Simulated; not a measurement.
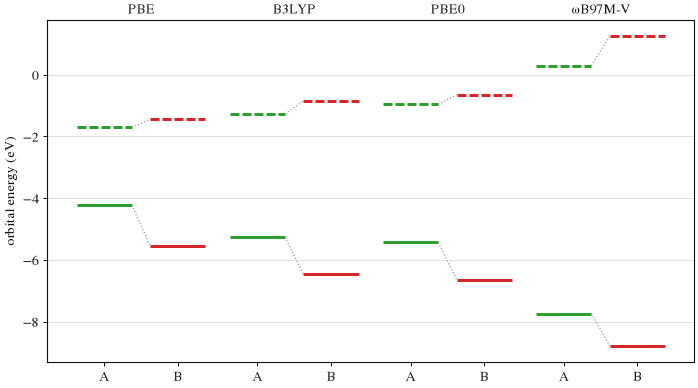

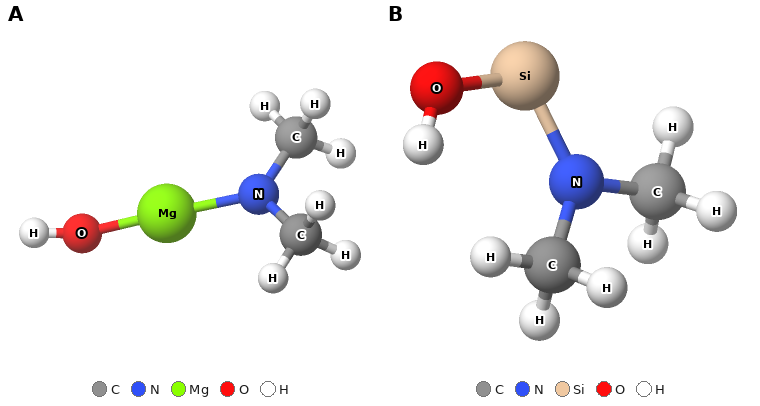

One change: A, C₂H₇MgNO (SMILES C[N](C)[Mg][OH]), becomes B, C₂H₇NOSi (SMILES CN(C)[Si]O). MgHO (bound through Mg) on N is replaced by SiHO (bound through Si). HOMO (solid) and LUMO (dashed) computed in def2-TZVPP at PBE0-D4/def2-TZVP geometries, both minima by their frequencies, gas phase. Empty levels above zero depend strongly on the basis.

Question: What does the change do to HOMO and LUMO?

Answer: PBE: the HOMO falls by 1.33 eV, the LUMO rises by 0.26 eV, and the separation goes from 2.51 to 4.11 eV. B3LYP: the HOMO falls by 1.20 eV, the LUMO rises by 0.42 eV, and the separation goes from 4.00 to 5.62 eV. PBE0: the HOMO falls by 1.21 eV, the LUMO rises by 0.31 eV, and the separation goes from 4.47 to 5.99 eV. ωB97M-V: the HOMO falls by 1.06 eV, the LUMO rises by 0.97 eV, and the separation goes from 8.04 to 10.06 eV.

Question: Do the functionals agree on the effect?

Answer: They agree on the direction for both levels; the HOMO shift lies between −1.33 and −1.06 eV and the LUMO shift between 0.26 and 0.97 eV, while the separations themselves differ by up to 6.0 eV between functionals.

Caveats: one conformer of each flexible molecule.
